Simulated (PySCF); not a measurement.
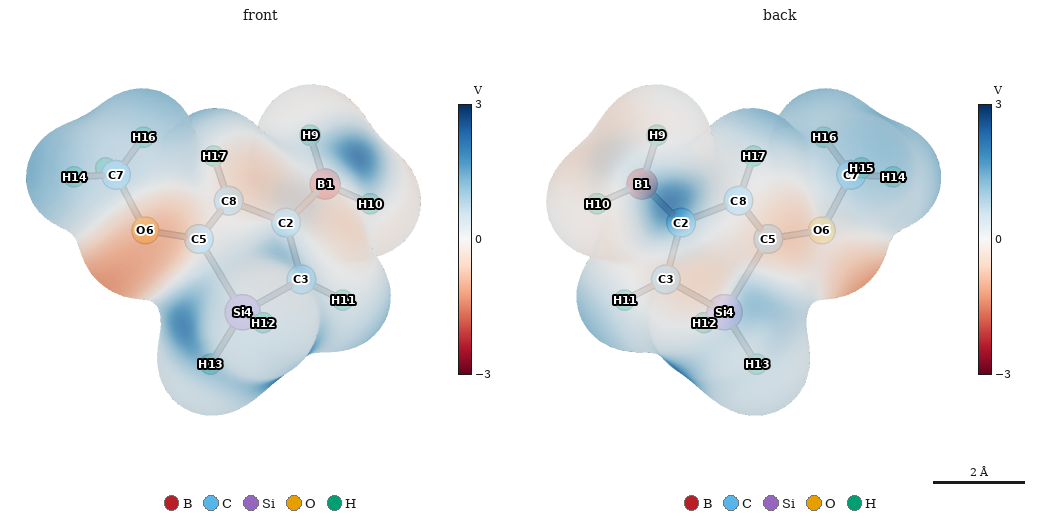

*C5H9BOSi (SMILES BC1=C[SiH2]C(OC)=C1). The electrostatic potential painted on the density surface at 0.004 e/bohr³, seen from the front and from behind; red is negative and blue positive.*

Geometry: GFN2-xTB.

These are results of PBE0/pcSseg-1, SCF density, gas phase, non-relativistic in PySCF 2.14.0, not measurements.

```xyz
17

B     2.7215    1.0155    0.2769
C     1.5069    0.0617    0.2534
C     1.6192   -1.2934    0.1755
Si   -0.0733   -2.1160    0.1620
C    -0.8387   -0.3789    0.2733
O    -2.1824   -0.2018    0.3027
C    -2.6585    1.1232    0.3760
C     0.1275    0.5544    0.3098
H     2.5703    2.1736    0.3583
H     3.8044    0.5776    0.2111
H     2.5858   -1.7680    0.1314
H    -0.3590   -2.9358    1.3392
H    -0.4012   -2.7991   -1.0889
H    -3.7453    1.0575    0.3775
H    -2.3264    1.7086   -0.4875
H    -2.3176    1.6143    1.2932
H    -0.0402    1.6187    0.3756
```

Question: Which sites attract a positive test charge, and which a negative one?

Answer: A positive charge is drawn to the negative regions and a negative charge to the positive ones. The most negative region (about −1.2 V) lies over O6, the most positive (about +2.1 V) over B1 and Si4. O6 is a likely acceptor of a hydrogen bond.

The PBE0/pcSseg-1 NMR shielding run behind this (17 atoms in its input) took 39 s of wall time on one thread of Arm Neoverse V1, with a peak memory of 0.84 GiB. The host was shared with other jobs, which can slow a run.
